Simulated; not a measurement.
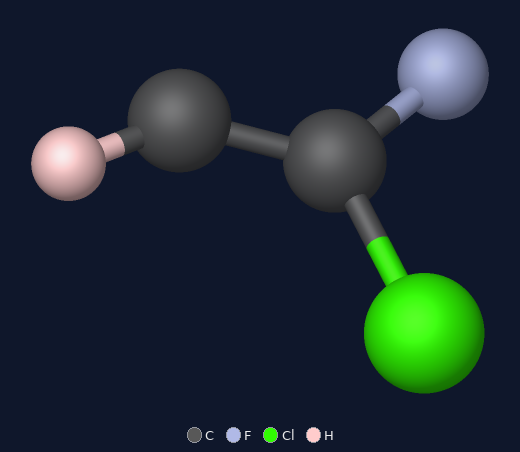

Rendered structure (ball-and-stick style). Every bond is drawn as one stick, whatever its order.

State: neutral, doublet.

Description:

Formula C2HClF. The point group is Cs. It is an open-shell species. All atoms lie on one plane. Coordination: 1 C bent; 1 C trigonal planar.

More results for the same structure follow; atom numbers are the same in all pictures, views and colours differ. The computed structure is the end point of a PBE0-D4/def2-TZVP optimisation. No frequency run is at hand to confirm it as a minimum.

Charges

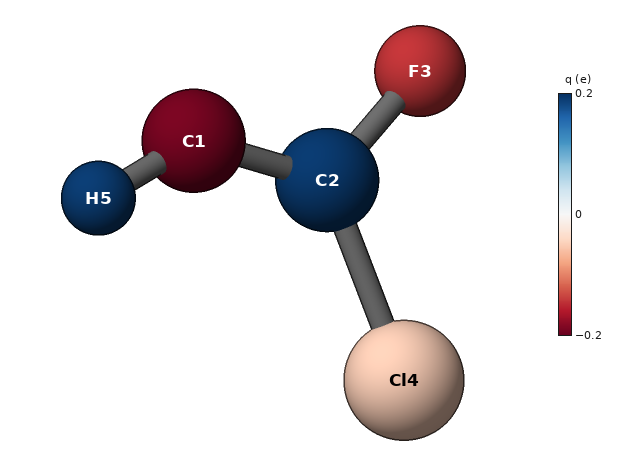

Atoms are coloured by their Mulliken charges. No frequency run is at hand to confirm it as a minimum. Method: UKS PBE0-D4/def2-TZVP.

List the Mulliken charges.

```json
{"atom": "C1", "value (e)": "−0.19"}
{"atom": "C2", "value (e)": "0.19"}
{"atom": "F3", "value (e)": "−0.14"}
{"atom": "Cl4", "value (e)": "−0.05"}
{"atom": "H5", "value (e)": "0.19"}
```

Electronic properties

No frequency run is at hand to confirm it as a minimum. Level of theory: UKS PBE0-D4/def2-TZVPP.

Computed properties:

- HOMO energy (Kohn–Sham orbital): −7.71 eV
- ⟨S²⟩ of the determinant: 0.764

Dipole moment

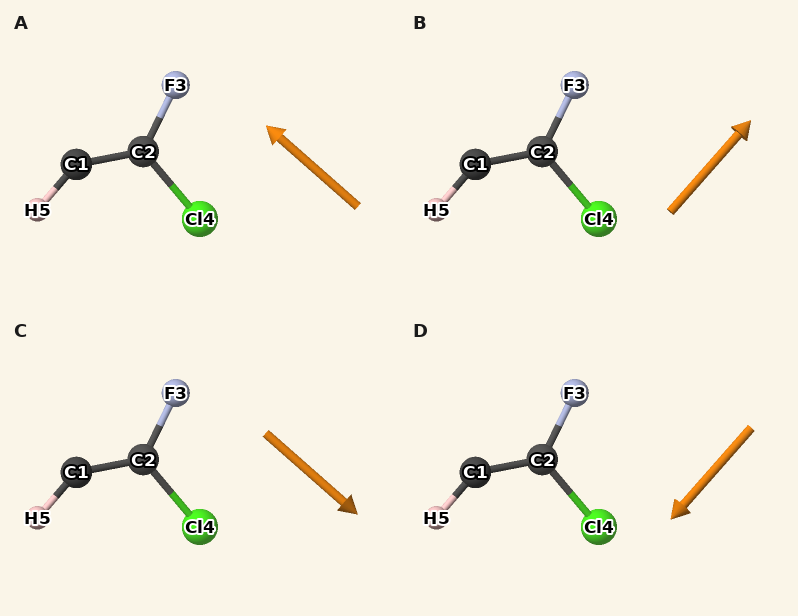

The same molecule four times, each with an arrow. No frequency run is at hand to confirm it as a minimum. Level of theory: UKS PBE0-D4/def2-TZVP.

**Which arrow points along the dipole moment, from the negative to the positive end?**

D. The dipole moment is 1.36 D; it points from the side of F3 to the side of H5 (the outermost atoms at the two ends).

Mulliken values depend strongly on the basis set and can even reverse the polarity of a bond.

Wall time of the runs with 5 atoms in the input: PBE0-D4/def2-TZVPP, 2.9 s; PBE0-D4/def2-TZVP, 25 s. They ran on 2 threads of Arm Neoverse V2. Launch command: `dft run in.yaml --threads 2 --pin off --events-out ev --progress --plain --max-ram 4352MiB`. Each time covers all that its run computed. The hosts were shared, so the times are rough. The program was a development build.
